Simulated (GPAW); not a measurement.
# Where the electrons go in NiSe

NiSe, hexagonal, space group P6₃/mmc (No. 194), a = 3.729 Å and c = 5.187 Å. Plotted is the density by PBE in GPAW (a 450 eV cutoff and 6 × 6 × 4 k-points) minus the superposed densities of free spherical atoms, in a plane that holds the shortest Se–Ni distance. The geometry is the one relaxed with PBE. The run is spin-polarised and started ferromagnetic. Red marks more electrons than in the free atoms, blue fewer; grey discs hide the 0.65 Å about each nucleus in or near the plane.

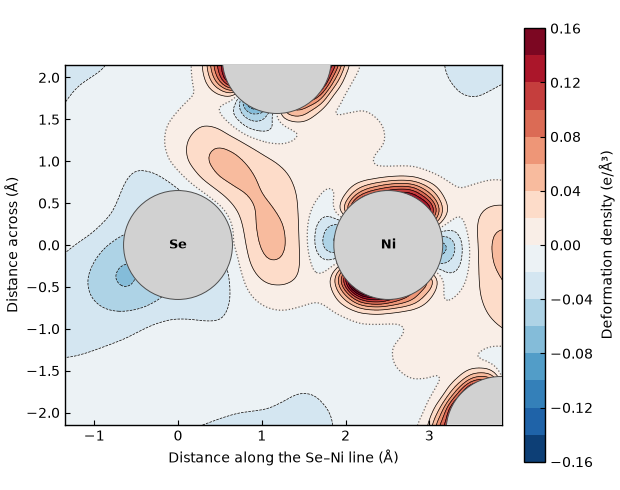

Se and Ni are 2.51 Å apart, and the deformation density between them is highest about halfway, at 0.049 e/Å³. In the whole cell, more than half an ångström from the nuclei, the deformation density runs from −0.166 to 0.399 e/Å³.

Values given without a source come from calculations.

Measured cost: 39 s on 4 MPI ranks of Arm Neoverse N1, shared host (GPAW, SCF and density, PBE, spin-polarised, NiSe, 4 atoms, k-mesh 6×6×4, cutoff 450 eV).
